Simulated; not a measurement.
# IZn: harmonic frequencies at the relaxed geometry in Python

At which frequencies does IZn vibrate? The task is harmonic frequencies at the relaxed geometry, for IZn.

All numbers are computed with an electronic-structure code, driven from Python. Level of theory: PBE0/def2-SVP.

## (1) The structure

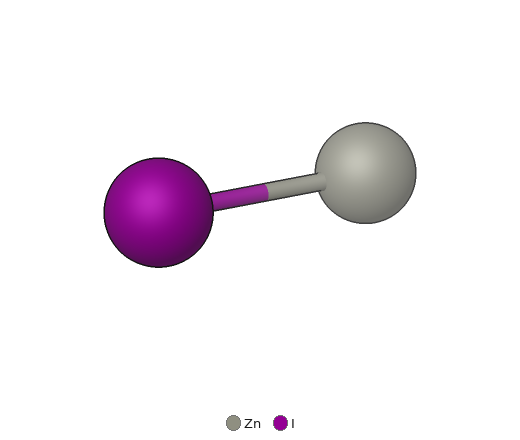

The starting structure, viewed from a chosen angle; zinc grey, iodine purple.

No structure file is read: the coordinates are typed or built in the script.

## (2) Script

Contents of izn_freq.py:

```python
'''Vibrations of IZn.'''

import dft as az
from ase import Atoms
import numpy as np

BASIS = 'def2-SVP'
FUNCTIONAL = 'pbe0'


def main() -> None:
    atoms = Atoms(['Zn', 'I'], positions=[
        [0.0, 0.0, 0.0],
        [0.0, 0.0, 2.5],
    ])
    geometry = az.Crystal.molecule_from_ase(atoms)

    model = (
        geometry.calculation()
        .basis(gaussian=BASIS)
        .functional(FUNCTIONAL)
        .spin('collinear', total=1)
    )
    symbols = [site.symbol for site in geometry.cartesian_sites]
    start = np.array([site.position_ang for site in geometry.cartesian_sites], dtype=float)
    def progress(event):
        if event['event'] == 'relax_step':
            row = event['data']
            print(f'step {row["step"]:3d}  E = {row["lagrangian_ev"]:.6f} eV  max force {row["allowed_force_max_ev_ang"]:.4f} eV/A')


    rep = model.relax(force_tolerance=0.003, max_steps=100).session().plan().execute(on_event=progress).report
    end = np.array(rep['positions_ang'])

    print('bond        before    after (A)')
    for i, j in [(0, 1)]:
        d0, d1 = (np.linalg.norm(xyz[i] - xyz[j]) for xyz in (start, end))
        print(f'{symbols[i]}{i}-{symbols[j]}{j}'.ljust(10), f'{d0:8.4f} {d1:8.4f}')

    # same settings at the minimum
    minimum = az.Crystal.molecule()
    for symbol, xyz in zip(symbols, end):
        minimum = minimum.atom(symbol, xyz.tolist())
    vibrating = minimum.calculation()
    vibrating = vibrating.basis(gaussian=BASIS).functional(FUNCTIONAL)
    vibrating = vibrating.spin('collinear', total=1)
    vibrating = vibrating.phonons(temperatures=(200, 600, 100))
    vib = vibrating.run(threads=1, pin='off').report['vibrations']
    sums = vib['harmonic_sums']
    modes = [m['omega_inv_cm'] for m in sums['modes_at_gamma'] if m['rigid_motion'] == 'no']
    for number, w in enumerate(modes, start=1):
        print(f'mode {number:2d} {w:9.1f} 1/cm {w / 8065.544 * 1000:8.2f} meV')
    print('imaginary modes:', sum(w < 0 for w in modes), ' zero-point energy:', round(sums['zero_point_energy_ev'], 4), 'eV')


if __name__ == '__main__':
    main()
```

## (3) The calls as engine input

The engine receives this input (first run):

```yaml
crystal:
  periodic: [false, false, false]
  atoms:
    - { symbol: Zn, position_ang: [0.0, 0.0, 0.0] }
    - { symbol: I, position_ang: [0.0, 0.0, 2.5] }
basis:
  gaussian:
    orbitals: def2-SVP
hamiltonian:
  xc: pbe0
magnetization:
  spin_polarized: true
  initial_magnetization: 1.0
relax:
  f_tol: 0.003
  max_steps: 100
```

## (4) The run

Started as:

```
$ python izn_freq.py
```

What it wrote:

```text
step   1  E = -56507.800869 eV  max force 0.1312 eV/A
step   2  E = -56507.801968 eV  max force 0.0148 eV/A
step   3  E = -56507.801983 eV  max force 0.0005 eV/A
bond        before    after (A)
Zn0-I1       2.5000   2.5172
mode  1     215.5 1/cm    26.71 meV
imaginary modes: 0  zero-point energy: 0.0134 eV
```

Wall time 40 s (1 thread of Arm Neoverse V1, shared host); peak memory 0.24 GiB.

## (5) What changed from run to run

The engine's inputs for the other runs:

Run 2, against run 1:

```diff
@@ -4,2 +4,2 @@
-    - { symbol: Zn, position_ang: [0.0, 0.0, 0.0] }
-    - { symbol: I, position_ang: [0.0, 0.0, 2.5] }
+    - { symbol: Zn, position_ang: [-1.4558711249777373e-13, -9.885909411302638e-14, -0.00862365228039001] }
+    - { symbol: I, position_ang: [1.4558711249777373e-13, 9.885909411302638e-14, 2.50862365228039] }
@@ -14,3 +14,5 @@
-relax:
-  f_tol: 0.003
-  max_steps: 100
+phonons:
+  temperatures:
+    t_min: 200.0
+    t_max: 600.0
+    t_step: 100.0
```

Lines on the test bed's own set-up are left out of the output.

A comment line of the script is reworded here; the code is as run.

## (6) The runs side by side

From the records of these 2 runs:

| run | kind of run | energy from run 2 (eV) | <S²> | SCF cycles in all | CPU time (s) |
| --- | --- | --- | --- | --- | --- |
| 1 | relaxation | 0.0000 | 0.75 | 46 | 13 |
| 2 | phonons | 0.0000 | 0.75 | 100 | 26 |

## (7) How the relaxation of run 1 went

Relaxation path:

| step | energy from step 1 (eV) | largest force component (eV/Å) |
| --- | --- | --- |
| 1 | 0.0000 | 0.1312 |
| 2 | -0.0011 | 0.0148 |
| 3 | -0.0011 | 0.0005 |

Step 1 is the start.

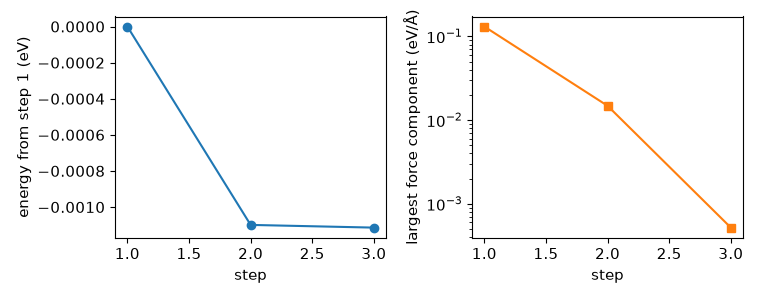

Energy and largest force along the relaxation.

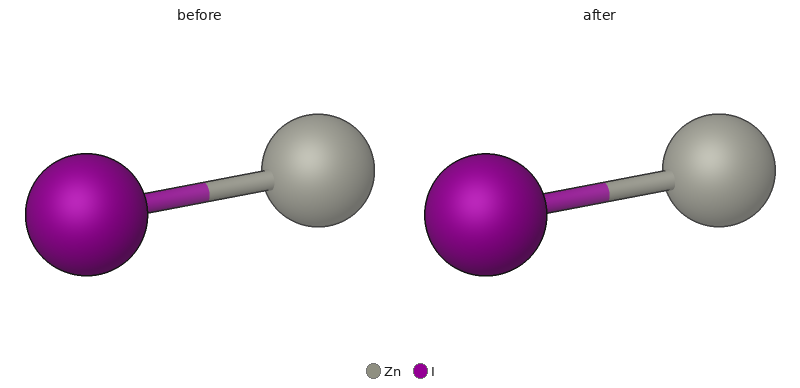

The structure before (left) and after (right) the relaxation, drawn at the same scale. The change is too small to see at this scale.

Before: Bond lengths: Zn1–I2 2.500 Å.

After: Bond lengths: Zn1–I2 2.517 Å.

## (8) Vibrations

Frequencies (cm⁻¹; negative: imaginary): 215.

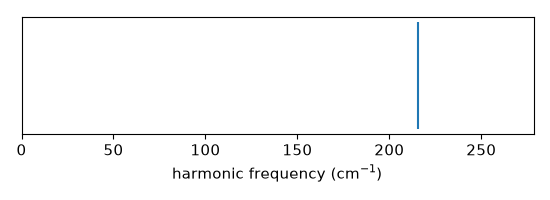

The harmonic frequencies as lines of equal height (no intensities).

## (9) Outcome

| quantity | value |
| --- | --- |
| runs compared | 2 |
| moves of the relaxation of run 1 | 2 |
| energy gained in run 1 | 0.001 eV |
| last largest force component of run 1 | 0.0005 eV/Å |
| highest frequency | 215 cm⁻¹ |
| imaginary modes | 0 |
| zero-point energy | 0.013 eV |

Run 1: The relaxation took 2 moves; the largest shift is 0.009 Å. The start was already close to the minimum. The one frequency is real, so the geometry is a minimum. The values are harmonic; measured fundamentals also hold anharmonic shifts, mostly downward for stretches. Reading the output:
- The frequencies are harmonic and unscaled, in a modest basis.
- def2 sets replace the cores of elements past krypton by effective core potentials.
- The species is open-shell (spin multiplicity 2).
- The spin state was assumed, and another may lie lower.
